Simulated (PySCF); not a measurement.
Run report: C₅H₅N₃O, NMR shielding calculation

- system: C₅H₅N₃O
- method: GIAO PBE0/pcSseg-1 NMR shielding, non-relativistic, gas phase (PySCF 2.14.0)

The geometry comes from this level: GFN2-xTB. Figures and captions count atoms from 1; the log counts them from 0 in places.

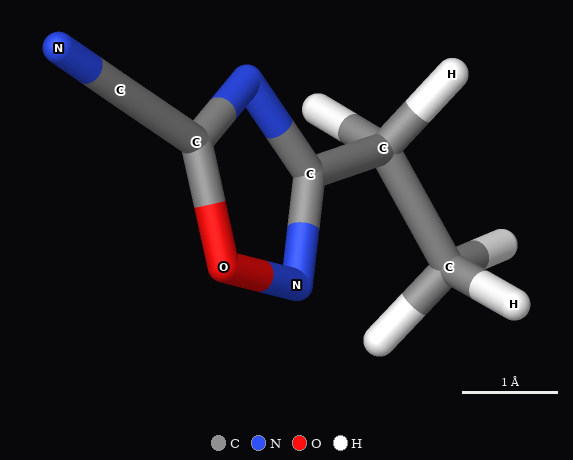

*The structure (stick view, seen at a tilt).*

Input:
```
{"job": {"kind": "nmr", "xc": "PBE0", "basis": "pcSseg-1"}, "charge": 0, "multiplicity": 1}
C     -2.336997    -0.228204     0.088346
C     -1.206535     0.704550     0.499861
C      0.122476     0.071953     0.353433
N      0.325563    -1.160470    -0.031367
O      1.663397    -1.333512    -0.033862
C      2.196116    -0.164844     0.359861
C      3.595056    -0.004149     0.465295
N      4.727167     0.132601     0.552173
N      1.288110     0.732740     0.610367
H     -3.295283     0.268758     0.213756
H     -2.324873    -1.129417     0.694689
H     -2.225524    -0.521370    -0.951847
H     -1.211690     1.615100    -0.105203
H     -1.317660     1.015792     1.542357
```

The first line tells a small driver script what to run in PySCF; the rest is the geometry in Å.

Machine: 1 CPU thread, shared host.

Launch command:
```bash
OMP_NUM_THREADS=1 python <driver script> task.json out
```

Log:
```
coarse grid: 12808 points
cycle   1  E = -432.2531843773  dE =  1.778e+00  |g| = 6.679e-01  |ddm| = 3.745e+00
cycle   2  E = -432.0159038384  dE =  2.373e-01  |g| = 1.254e+00  |ddm| = 1.509e+00
cycle   3  E = -432.3403119319  dE = -3.244e-01  |g| = 2.365e-01  |ddm| = 1.093e+00
cycle   4  E = -432.3507192424  dE = -1.041e-02  |g| = 7.743e-02  |ddm| = 2.027e-01
cycle   5  E = -432.3518485322  dE = -1.129e-03  |g| = 2.267e-02  |ddm| = 7.035e-02
cycle   6  E = -432.3519474674  dE = -9.894e-05  |g| = 4.927e-03  |ddm| = 1.823e-02
cycle   7  E = -432.3519527557  dE = -5.288e-06  |g| = 1.846e-03  |ddm| = 5.444e-03
final grid: 127088 points
cycle   8  E = -432.4122359827  dE = -2.290e-05  |g| = 1.218e-02  |ddm| = 3.009e-02
cycle   9  E = -432.4121622453  dE =  7.374e-05  |g| = 2.299e-02  |ddm| = 2.147e-02
cycle  10  E = -432.4122635064  dE = -1.013e-04  |g| = 2.876e-03  |ddm| = 1.500e-02
cycle  11  E = -432.4122653312  dE = -1.825e-06  |g| = 5.326e-04  |ddm| = 2.147e-03
cycle  12  E = -432.4122653782  dE = -4.706e-08  |g| = 2.092e-04  |ddm| = 4.708e-04
cycle  13  E = -432.4122653851  dE = -6.820e-09  |g| = 1.042e-04  |ddm| = 2.067e-04
cycle  14  E = -432.4122653872  dE = -2.145e-09  |g| = 3.758e-05  |ddm| = 9.731e-05
cycle  15  E = -432.4122653875  dE = -3.009e-10  |g| = 7.108e-06  |ddm| = 3.100e-05
```

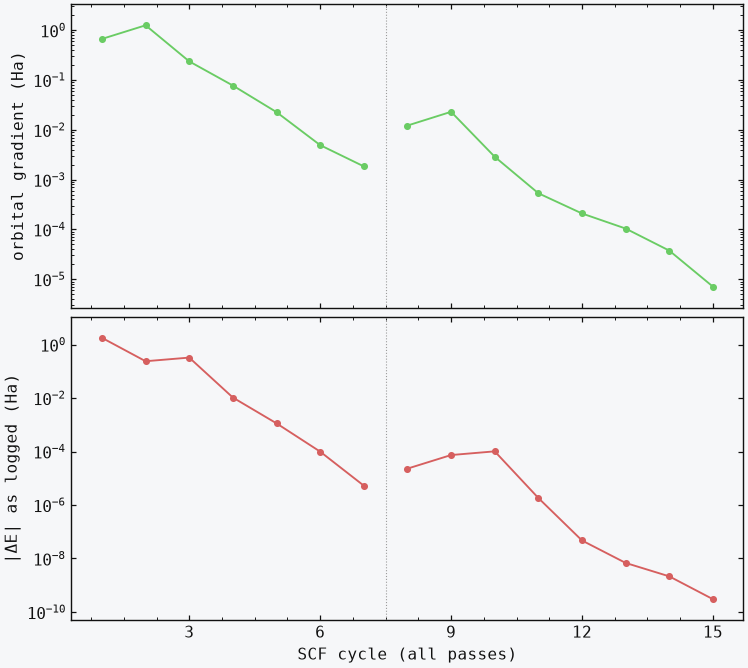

*Convergence of the self-consistent field: orbital gradient and size of the energy change against the SCF cycle. The dotted line marks the change from a coarse to the final integration grid.*

The first 7 cycles use a coarse grid, the final grid takes over at cycle 8, and the field converges after 15 cycles in all.

```
converged SCF energy = -432.4122653875

GIAO shielding tensors (ppm)
atom      isotropic    diamagn.    paramagn.     s11        s22        s33       span
  0 C      176.120     246.044     -69.924    170.144    174.255    183.961     13.817
  1 C      161.896     245.444     -83.548    154.899    156.902    173.887     18.988
  2 C        8.169     257.754    -249.584    -74.445      5.593     93.360    167.805
  3 N     -135.115     324.835    -459.950   -370.085   -106.883     71.623    441.708
  4 O     -101.152     398.814    -499.966   -265.729   -144.975    107.248    372.977
  5 C       25.162     257.221    -232.058    -61.584     47.985     89.086    150.670
  6 C       73.791     256.674    -182.883    -38.620    -31.010    291.004    329.623
  7 N      -71.875     338.593    -410.468   -241.275   -212.399    238.049    479.323
  8 N      -42.477     328.457    -370.934   -236.750    -90.610    199.930    436.680
  9 H       30.304      26.996       3.308     25.465     27.972     37.476     12.011
 10 H       29.933      29.112       0.822     25.669     28.007     36.125     10.456
 11 H       30.036      29.634       0.402     25.911     27.983     36.212     10.301
 12 H       28.611      29.371      -0.760     23.285     28.154     34.394     11.109
 13 H       28.611      28.562       0.050     23.429     28.033     34.371     10.943
```

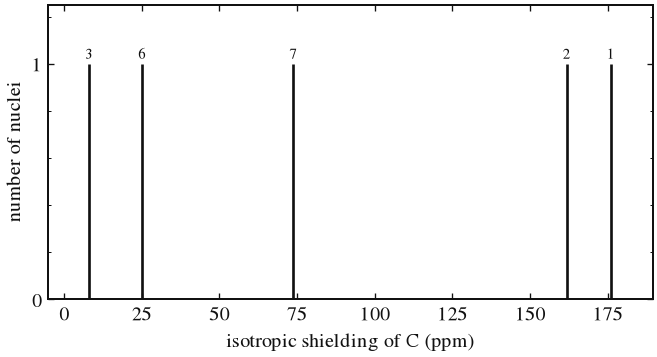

*Isotropic shieldings of the carbon nuclei in this fixed geometry, labelled by atom number; shielding grows to the right, so chemical shift grows to the left.*

The least shielded is C3 (8.2 ppm), the most shielded C1 (176.1 ppm).

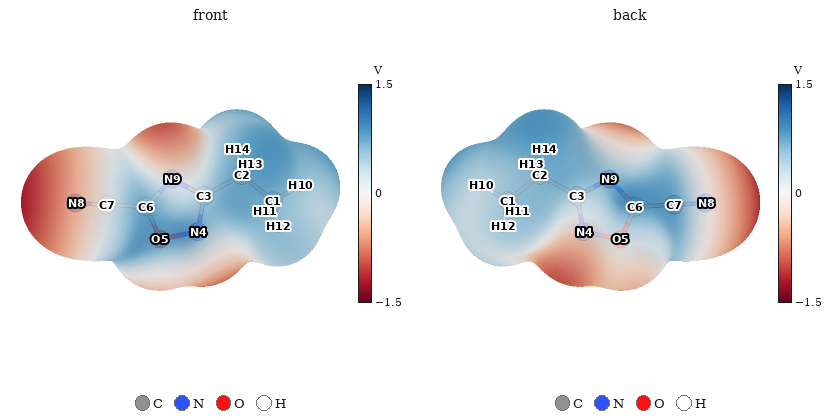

*The molecular electrostatic potential painted on the density surface at 0.001 e/bohr³, seen at a tilt and from behind; red is negative and blue positive.*

A positive charge is drawn to the negative regions and a negative charge to the positive ones.

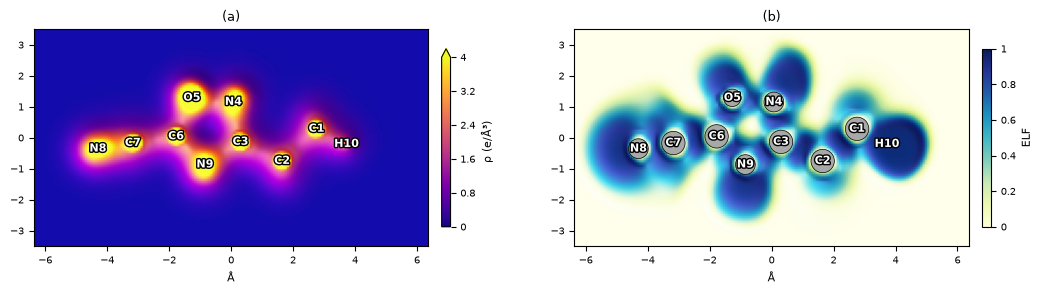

*(a) total electron density; (b) electron localisation function on the plane of atoms N4, C3 and N9. Grey discs, where drawn, cover atomic cores.*

Atoms in the plane: C, N, O and H. C–N (1.14 Å): ρ at the midpoint is about 3.6 e/Å³; the ELF peaks at about 0.90 between the atoms (a multiple bond by its length, whose ELF region spreads away from the axis).

Results in brief:

| quantity | value |
| --- | --- |
| outcome | converged |
| total energy | −432.412265 hartree |
| HOMO | −8.97 eV |
| LUMO | −2.49 eV |
| dipole moment | 3.53 D |
| isotropic shielding, C | 8.2 to 176.1 ppm |
| isotropic shielding, N | −135.1 to −42.5 ppm |
| isotropic shielding, O | −101.2 ppm |
| isotropic shielding, H | 28.6 to 30.3 ppm |
| wall time | 31 s |
| peak memory | 0.79 GiB |

Hardware: one thread of Arm Neoverse V1. The machine was shared with other jobs.
